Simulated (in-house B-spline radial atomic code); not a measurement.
The neutral gadolinium atom; electrons: [Xe] 4f7 5d1 6s2 (high spin). All runs are non-relativistic, spin-polarised and spherical, computed with an in-house B-spline radial code. Hartree-Fock is the average over the configuration. Wanted, and plotted below: the eigenvalue (eV) of the 6s down orbital by 5 methods.

The deepest is Hartree-Fock (−4.70) and the shallowest AM05 (−3.45), a spread of 1.26 eV. In order (eV): Hartree-Fock (−4.70), LDA (VWN5) (−3.64), PBEsol (−3.52), PBE (−3.50), AM05 (−3.45). On the whole, exact exchange removes self-interaction and deepens occupied levels.

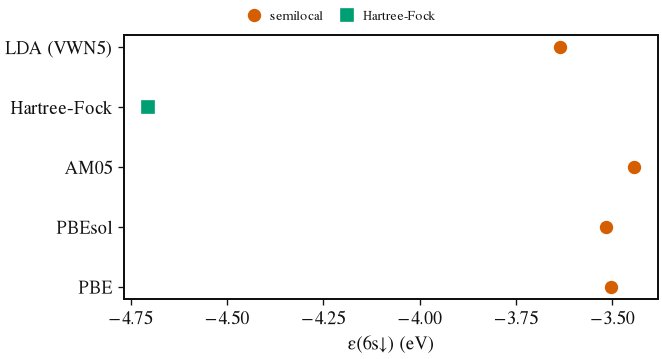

Run times: 5 timed runs behind this needed 0.28 to 0.53 s of wall time each (median 0.31 s), on one thread (processor not recorded).
